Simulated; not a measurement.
# States layer by layer in alpha-In₂S₃ ferroelectric layer under silicene

The density of states of alpha-In₂S₃ ferroelectric layer under silicene, projected onto the atoms of each layer (LDA, 42 × 42 k-points in the plane). Symbols along the top name the layers, the dashed line is the Fermi level. The brightest or darkest 1 % of values share one colour.

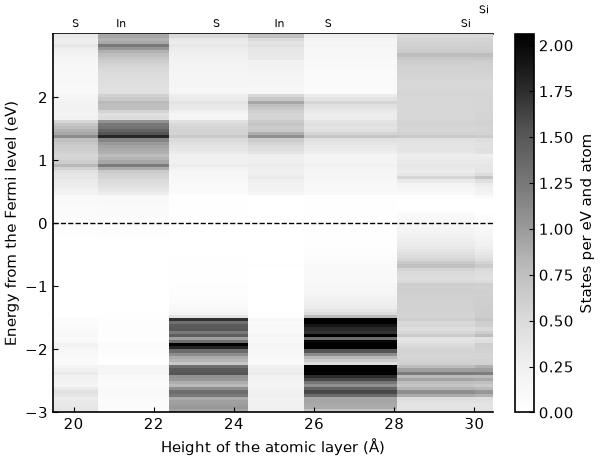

Within 1 eV of the Fermi level the Si layers at 29.8 and 30.2 Å have the most states, 0.30 per eV and atom, and the S layer at 23.6 Å the fewest, 0.06. Spin–orbit coupling is left out. Both sheets share one cell in the plane, so at least one of them is strained.

Values given without a source come from calculations.

The run (SCF, bands and DOS, LDA, In2Si2S3, 7 atoms, k-mesh 42×42×1, cutoff 420 eV) took 2.2 min on 4 threads of Intel Xeon 6975P-C (Granite Rapids), shared host.
